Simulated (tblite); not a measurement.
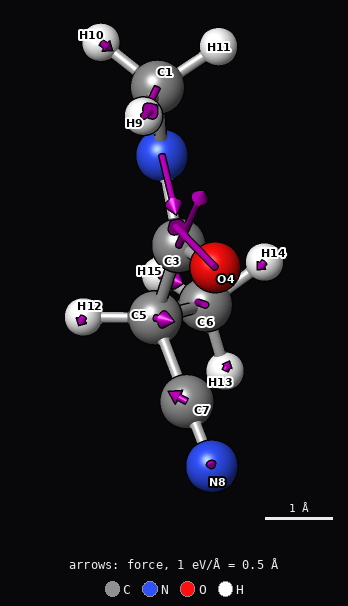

Starting geometry of C5H7N2O (multiplicity 2) with the computed forces as purple arrows. A ball-and-stick model, seen from a free direction.

Theory: tblite 0.8.0, GFN2-xTB geometry optimisation, gas phase. 

### What follows when this structure is relaxed?

It isn't relaxed: the largest force vector, on the O atom, is 3.37 eV/Å. The final displacements have little in common with the starting forces (cosine between the two patterns 0.30). The largest move after the best rigid fit is that of the O atom, 2.11 Å. By element the largest moves are O 2.11 Å, H 1.47 Å, N 1.05 Å, C 0.63 Å. Among the contacts that change: C–N 1.412 → 1.313 Å, C–N 1.448 → 1.401 Å, C–O 1.276 → 1.229 Å, C–H 1.131 → 1.087 Å. Among the angles between lasting bonds that change: C–N–C 120.5° → 128.1°, C–C–H 113.5° → 108.0°, O–C–C 119.0° → 124.1°. Among other motions, groups turn about C–C by about 95°, C–C by about 35°, C–N by about 25°. After 195 geometry steps the energy has fallen by 61.6 kJ/mol. The run took 1 s on 1 thread of Arm Neoverse V2, on a shared host.
